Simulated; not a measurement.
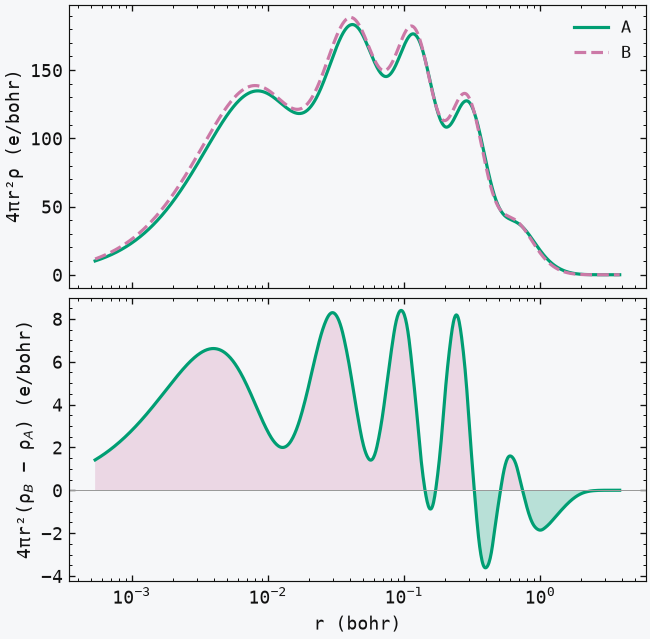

Two nuclei with the same 80 electrons, [Xe] 4f14 5d10 6s2, were computed: Am¹⁵⁺; Np¹³⁺. All numbers are computed, not measured: scalar-relativistic Kohn-Sham, LDA (Slater exchange, Perdew-Wang correlation), spin-polarised, spherical densities, finite nucleus (the in-house radial solver).

The plot shows both radial densities and the radial density of run B less that of run A; on the logarithmic r axis, areas aren't charges.

Assign A and B and describe the change of the density.

Answer. A is Np¹³⁺; B is Am¹⁵⁺. B holds 1.7 electrons more than A where the difference is positive (most at r = 0.095 bohr) and 1.7 electrons fewer where it is negative (most at r = 0.40 bohr), with no net change. The larger nuclear charge draws every shell in.

Run times: of two timed runs behind this, the shorter took 21 s of wall time and the longer 26 s, on one thread (processor not recorded).
